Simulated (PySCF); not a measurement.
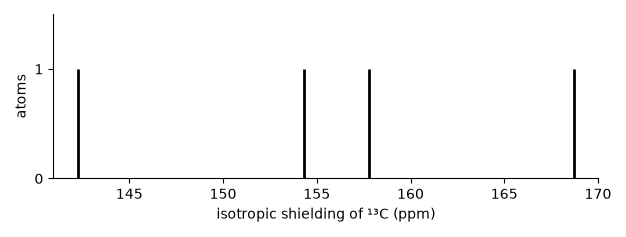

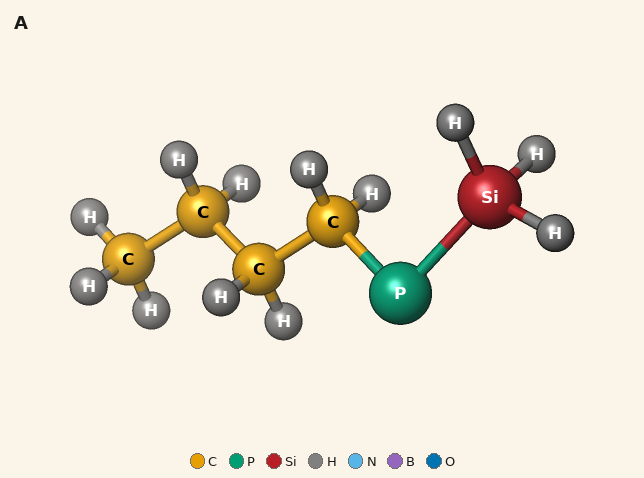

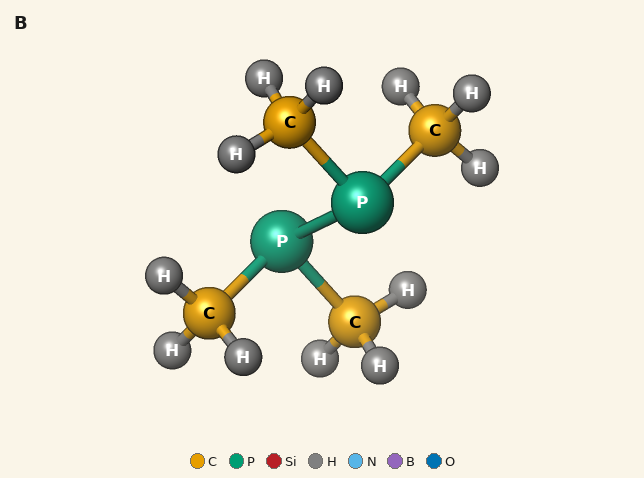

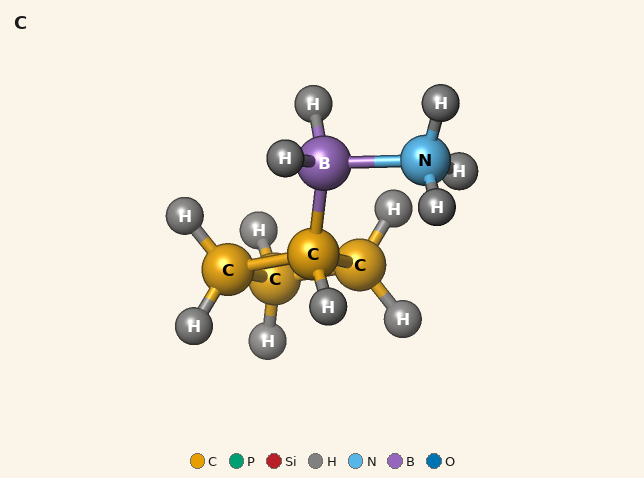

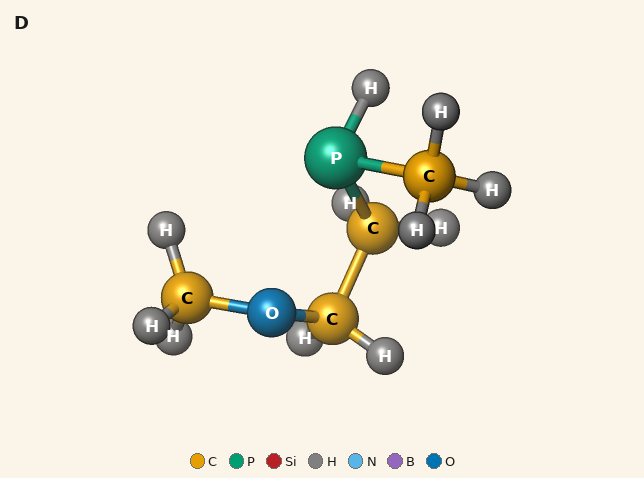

The sticks are computed shieldings of one of the molecules, for one fixed geometry (GFN2-xTB) with near-equal lines merged to their mean. Low shielding means a high chemical shift. Method: GIAO PBE0/pcSseg-1 NMR shielding, non-relativistic, gas phase (PySCF 2.14.0).

Match the spectrum to a structure.

A, `CCCC[P-][SiH3]`. Its 4 C atoms give lines at 142.3, 154.3, 157.8, 168.7 ppm.

The geometry is semi-empirical. Around B, P, Si such bond lengths and angles can be off by a tenth of an ångström or more and by several degrees, and values that hang on the shape move with them.

Run times: 4 timed runs behind this (PBE0/pcSseg-1 NMR shielding; inputs of 17 to 18 atoms) took 20 to 26 s of wall time each, on one thread of Arm Neoverse V1 or Arm Neoverse V2. The hosts were shared, so the times are rough.
